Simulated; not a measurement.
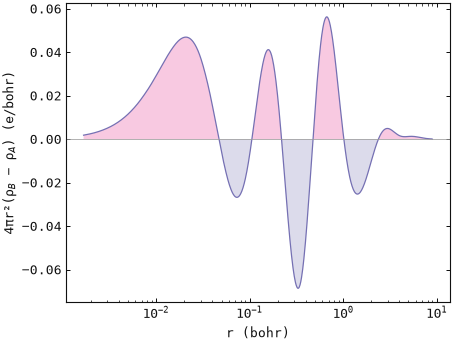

A free Zn atom in [Ar] 3d10 4s2 was computed by two methods: LDA (Perdew-Wang); PBEsol. Both runs are scalar-relativistic, spin-polarised and spherical. Computed with the in-house radial solver.

The plot shows the radial density of run B less that of run A; on the logarithmic r axis, areas aren't charges.

A is LDA (Perdew-Wang) and B is PBEsol.

Question: How do the two densities differ?

Answer: B holds 0.032 electrons more than A where the difference is positive (most at r = 0.67 bohr) and as many fewer where it is negative (most at r = 0.33 bohr), out of 30 electrons.

Of two timed runs behind this, the shorter took 0.14 s of wall time and the longer 0.15 s, on one thread (processor not recorded).
